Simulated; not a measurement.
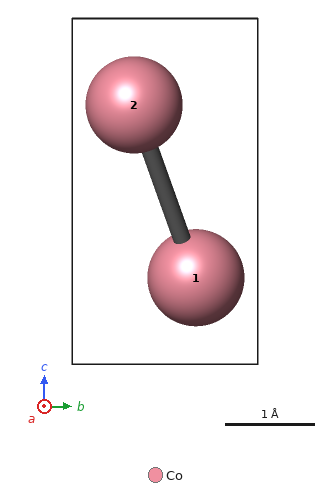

The input geometry (ball-and-stick view of the cell of the calculation, along the a axis; atoms are numbered from 1 in the order of the input). An atom can appear more than once, as a periodic image. Near neighbours in the periodic cell (some may lie outside the picture): Co has 12 Co at 2.40 to 2.42 Å.

## Run report: Co, single-point calculation

Co (P6₃/mmc, 2 atoms in the cell), computed with DFT, LDA, PAW with the program's default frozen-core files, scalar-relativistic, spin-polarised.

It belongs to a series of runs on one base structure; here: volume scaled by 0.984, to set the pressure. Figures and captions count atoms from 1; the log counts them from 0 in places.

## Input
```yaml
crystal:
  lattice:
    - [2.4157788341, 0.0, 0.0]
    - [-1.207889417, 2.0921258403, 0.0]
    - [0.0, 0.0, 3.8980647984]
  atoms:
    - { symbol: Co, position: [0.3333333333, 0.6666666667, 0.25], spin: 1.7 }
    - { symbol: Co, position: [0.6666666667, 0.3333333333, 0.75], spin: 1.7 }
magnetization:
  spin_polarized: true
kpoints:
  mp_grid: { grid: [18, 18, 10] }
scf:
  occupations: { method: fermi_dirac, width: 0.08 }
hamiltonian:
  xc: lda
  pseudopotentials: { kind: paw }
output:
  forces: true
  stress: true
  eigenvalues: true
```

Run on 2 threads of Arm Neoverse V2, 112 GiB of memory available, shared host.

Launch command:
```bash
dft run input.yaml --threads 2 --pin off --max-ram 7168MiB --backend cpu --events-out ev --progress --plain --runs-dir out
```

## Log
```
Engine: dft, aarch64-unknown-linux-gnu
Pseudopotentials: kind: paw
Pseudopotential: Co, paw, valence charge 17, recommended cutoff 420 eV (normal), Co.paw
Functional definition: SPW92
  exchange = slater_x
  correlation = pw_c
Crystal: 2 atoms, lattice volume = 19.701 Å³
Basis set: ecut = 420 eV, 379 PW (Γ)
Bands: 23, of which v1, the nominal top of the filled ones, is band 17 counted from 1 (16 counted from 0)
Symmetry: 24 space group operations
Space group: P63/mmc (ITA 194), of the structure as read, at distance tolerance 2.7e-5 Å
Magnetic group: BNS 194.263 (UNI 1493), of the structure as read, at distance tolerance 2.7e-5 Å
k-points: 222 of 3240
Non-local potential: Co, projectors of the file, l = 0: 3, l = 1: 2, l = 2: 3, l = 3: 1
PAW form: soft (Blöchl's): semilocal exchange-correlation on the pseudo side does not see the compensation charge
PAW frozen core: Co, regenerated for the run's functional, and the local potential with it (the file was generated under x = pbe(κ = 0.804, μ = 0.2195149727645171), c = pbe(β = 0.06672455060314922))
PAW one-centre angular grid: Co, 590 points (default); XC on 64 Gauss nodes
Initial density: superposition of atomic densities (chi_scale 0.1, normalization cell)
Starting moments: Σ|m| = 3.4 μB on 2 of 2 sites
Initial wavefunctions: pseudopotential atomic-orbital guess
Functional: x = slater, c = lda
SCF iter   1: F=—  HF=-10125.023483 eV  |F-HF|=—  |Δ(HF+E_count)|=         —  Δρ=1.19e-1 (↑1.19e-1 ↓7.50e-2)  dr2=3.89e0  dr2_m=1.80e-1  M=2.550 μB ∫|m|=2.626 μB  β_m=0.30  ethr=3.10e-3  ⟨swp⟩=4.8  Hψ=37605  notcnv=0
Mixer restart at iter 1: flushing history
preconditioner: auto → none  [metal: Δε(μ)=0.003 eV  Ē_g=9.844 eV  σ=0.080 eV  W_gap=0.01  n_scr=2 (ndim 8)  ℏωp=35.5 eV  f_vac=0.000  D(μ)=3.50/eV (n_scr^D=54)  sad-step TF]
SCF iter   2: F=—  HF=-10123.733550 eV  |F-HF|=—  |Δ(HF+E_count)|=    1.29e0  Δρ=4.83e-2 (↑1.54e-2 ↓4.83e-2)  dr2=2.32e-1  dr2_m=1.59e-1  M=3.054 μB ∫|m|=3.167 μB  β_m=0.32  ethr=3.10e-3  ⟨swp⟩=2.9  Hψ=21982  notcnv=0  defer=84
SCF iter   3: F=—  HF=-10124.314540 eV  |F-HF|=—  |Δ(HF+E_count)|=   5.81e-1  Δρ=3.69e-2 (↑3.69e-2 ↓1.55e-2)  dr2=3.82e-2  dr2_m=1.18e-1  M=3.097 μB ∫|m|=3.230 μB  β_m=0.48  ethr=6.82e-4  ⟨swp⟩=2.0  Hψ=14854  notcnv=0  defer=84
SCF iter   4: F=—  HF=-10125.167526 eV  |F-HF|=—  |Δ(HF+E_count)|=   8.53e-1  Δρ=2.33e-2 (↑2.33e-2 ↓1.96e-3)  dr2=5.93e-2  dr2_m=2.65e-2  M=3.042 μB ∫|m|=3.197 μB  β_m=0.74  ethr=1.12e-4  ⟨swp⟩=2.5  Hψ=21372  notcnv=0  defer=84
SCF iter   5: F=—  HF=-10125.507151 eV  |F-HF|=—  |Δ(HF+E_count)|=   3.40e-1  Δρ=2.02e-2 (↑2.02e-2 ↓7.84e-3)  dr2=8.94e-2  dr2_m=6.98e-3  M=3.012 μB ∫|m|=3.185 μB  β_m=0.86  ethr=1.12e-4  ⟨swp⟩=2.4  Hψ=18530  notcnv=0  defer=84
SCF iter   6: F=—  HF=-10125.548379 eV  |F-HF|=—  |Δ(HF+E_count)|=   4.12e-2  Δρ=2.43e-3 (↑2.43e-3 ↓2.38e-3)  dr2=5.33e-5  dr2_m=1.02e-3  M=2.972 μB ∫|m|=3.152 μB  β_m=0.93  ethr=1.12e-4  ⟨swp⟩=2.4  Hψ=20343  notcnv=0  defer=90
SCF iter   7: F=—  HF=-10125.549228 eV  |F-HF|=—  |Δ(HF+E_count)|=   8.48e-4  Δρ=1.24e-3 (↑6.58e-4 ↓1.24e-3)  dr2=4.18e-5  dr2_m=1.61e-4  M=2.969 μB ∫|m|=3.151 μB  β_m=0.97  ethr=1.57e-7  ⟨swp⟩=2.3  Hψ=21290  notcnv=0  defer=90
SCF iter   8: F=—  HF=-10125.549220 eV  |F-HF|=—  |Δ(HF+E_count)|=   7.79e-6  Δρ=5.81e-4 (↑5.38e-4 ↓5.81e-4)  dr2=2.08e-7  dr2_m=5.65e-5  M=2.970 μB ∫|m|=3.152 μB  β_m=0.98  ethr=1.23e-7  ⟨swp⟩=2.2  Hψ=13642  notcnv=0  defer=90
SCF iter   9: F=—  HF=-10125.549216 eV  |F-HF|=—  |Δ(HF+E_count)|=   4.09e-6  Δρ=2.09e-4 (↑1.52e-4 ↓2.09e-4)  dr2=4.51e-7  dr2_m=5.85e-6  M=2.970 μB ∫|m|=3.153 μB  β_m=0.99  ethr=6.12e-10  ⟨swp⟩=2.0  Hψ=18047  notcnv=0  defer=90
SCF iter  10: F=—  HF=-10125.549215 eV  |F-HF|=—  |Δ(HF+E_count)|=   3.19e-7  Δρ=7.04e-6 (↑2.79e-6 ↓7.04e-6)  dr2=6.48e-9  dr2_m=8.69e-10  M=2.971 μB ∫|m|=3.153 μB  β_m=0.92  ethr=6.12e-10  ⟨swp⟩=1.5  Hψ=13863  notcnv=0  defer=90
SCF iter  11: F=-10125.549215 eV  HF=-10125.549215 eV  |F-HF|=3.71e-10  |Δ(HF+E_count)|=   1.91e-9  Δρ=1.92e-6 (↑8.85e-7 ↓1.92e-6)  dr2=3.59e-10  dr2_m=6.21e-11  M=2.971 μB ∫|m|=3.153 μB  ethr=1.90e-11  ⟨swp⟩=2.7  Hψ=31362  notcnv=0
SCF 1 converged in 11 iterations: F = -10125.549215 eV  dr2 = 3.59e-10
  greatest PAW one-centre occupation: 1.002 electrons in one spin orbital (limit 2), on the Co atom at site 1 (counted from 0), in its partial waves of l = 1
```

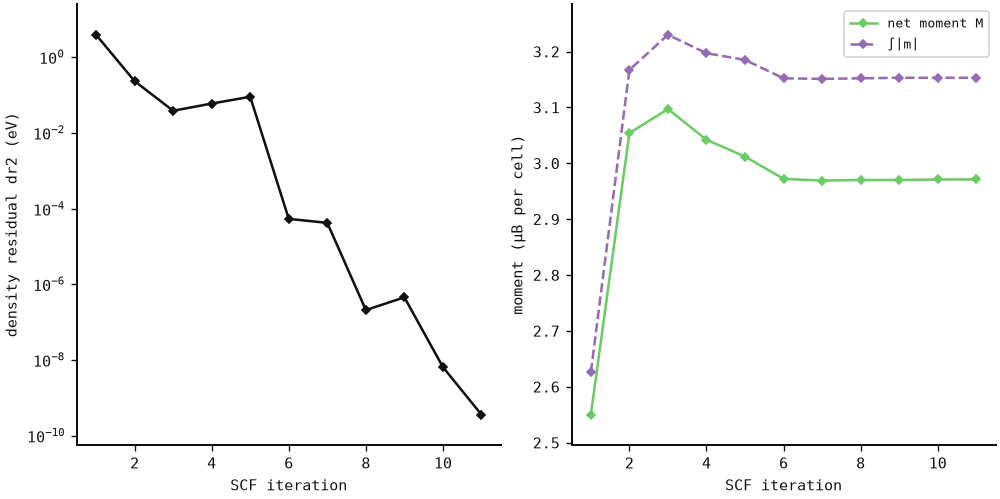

Convergence of the self-consistent field: density residual dr2 and magnetic moment against the SCF iteration. The residual comes down, with one marked jump up, by a factor of about 2, at step 9. The net moment goes from 2.5 to 3.0 μB per cell.

```
SCF converged after 11 iterations
Magnetization: 2.9708 μB (18.4854 up, 15.5146 down)
Absolute magnetization: 3.1542 μB (∫|ρ↑−ρ↓|, with the PAW one-centre terms)
Spin contamination: 0.0290 ħ² per cell (⟨S²⟩ above its minimum at these occupations)
Per-site moments (μB) at R_I (Å): [(1.52783832309175, 0.9886288989913837), (1.5278383230917498, 0.9886288989913837)]
Free energy (F): -10125.549215 eV
Harris-Foulkes:  -10125.549215 eV  (|F-HF|=3.71e-10)
Internal energy: -10125.507201 eV  (E = F + TS)
E sigma→0 (E₀):  -10125.528208 eV
Entropy (-TS):   -0.042014 eV (-21.007 meV/atom)
Fermi energy:    20.479966 eV
--- Per-component energies (eV) ---
  E_band       = -421.830689
  E_kinetic    = 914.011383
  E_local      = -5395.826610  (includes V_loc(G=0)·N_el)
  E_nonlocal   = 918.611630
  E_hartree    = 2266.440841
  E_xc         = -317.482056
  E_vxc        = -412.192553  (∫ρ·V_xc dr)
  E_paw        = -2905.410601  (= ΣΔE_a)
  E_vpaw       = -979.316601  (= ΣTr[D̂ρ^β])
  E_aug_tail   = 0.000083  (compensation charges beyond the density's cutoff)
  E_ewald      = -5606.688372
  E_core_change = 0.836501  (= ΣΔE_core)
  E_smearing   = -0.042014  (= −TS)
  E_closure    = 0.000000  (closes the sum)
  Σ components = -10125.549215   (vs F -10125.549215, Δ=0.00e0)
--- Forces (eV/Å), atoms counted from 1 ---
  atom   1  Co     0.00000000     0.00000000     0.00000000
  atom   2  Co    -0.00000000    -0.00000000     0.00000000
  max |Σ_I F_I| component: 9.25e-18 eV/Å
--- Stress (GPa, compression-positive) ---
        4.510300      -0.000000       0.000000
       -0.000000       4.510300       0.000000
        0.000000       0.000000       4.416578
  P = ⅓ Tr σ = 4.4791 GPa (44.791 kbar)
--- Band table (eV; the first three rows and the last of 444) ---
  k-point 0 ↑: bands = ["-74.7048", "-74.6134", "-38.5737", "-38.1659", "-38.1659", "-38.0972", "-38.0972", "-38.0922", "10.8871", "14.8735", "17.8357", "17.8512", "17.8512", "18.2311", "18.2311", "18.6444", "18.6444", "19.9660", "19.9660", "20.3037", "27.7842", "43.0475", "46.2918"]
  k-point 1 ↑: bands = ["-74.7025", "-74.6156", "-38.5622", "-38.1642", "-38.1642", "-38.1042", "-38.0988", "-38.0988", "10.9967", "14.8560", "17.8034", "17.8169", "17.8169", "18.1971", "18.1971", "18.7222", "18.7222", "19.9000", "19.9609", "19.9609", "28.3894", "42.9950", "45.9797"]
  k-point 2 ↑: bands = ["-74.6960", "-74.6222", "-38.5286", "-38.1594", "-38.1594", "-38.1391", "-38.1037", "-38.1037", "11.3202", "14.7720", "17.7139", "17.7531", "17.7531", "18.1067", "18.1067", "18.9115", "18.9115", "19.0166", "19.9370", "19.9370", "29.9036", "42.7303", "44.3779"]
  k-point 221 ↓: bands = ["-72.7842", "-72.7842", "-36.7325", "-36.7325", "-36.6258", "-36.6258", "-36.4179", "-36.4179", "17.4969", "17.4969", "17.5363", "17.5363", "18.5004", "18.5004", "20.1729", "20.1729", "21.6411", "21.6411", "27.4699", "27.4699", "29.2899", "29.2899", "31.7445"]
```

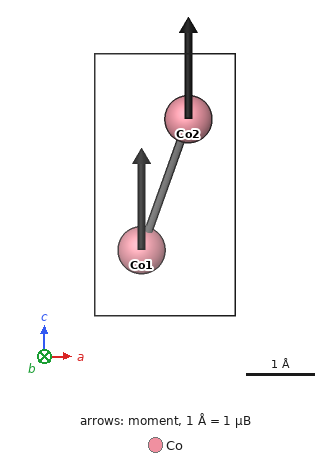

Magnetic moments of the sites as black arrows (ball-and-stick view of the cell of the calculation, along the b axis; atoms are numbered from 1 in the order of the input); small moments hardly show. The run is collinear, so the axis drawn is arbitrary. Site moments: Co1, Co2 (1.53 μB). They are counted near the atoms and needn't add up to the moment of the cell.

## Key numbers

- outcome: converged
- space group (tolerance 0.01 Å): P6₃/mmc (194)
- electrons treated: 34
- free energy: −10125.5492 eV
- Fermi energy: 20.480 eV
- net moment of the cell: 2.97 μB
- integrated absolute moment: 3.15 μB
- pressure: 4.48 GPa
- largest force (length of the vector): under 0.001 eV/Å
- wall time: 7.8 s (CPU time 15 s)
- peak memory: 0.44 GiB
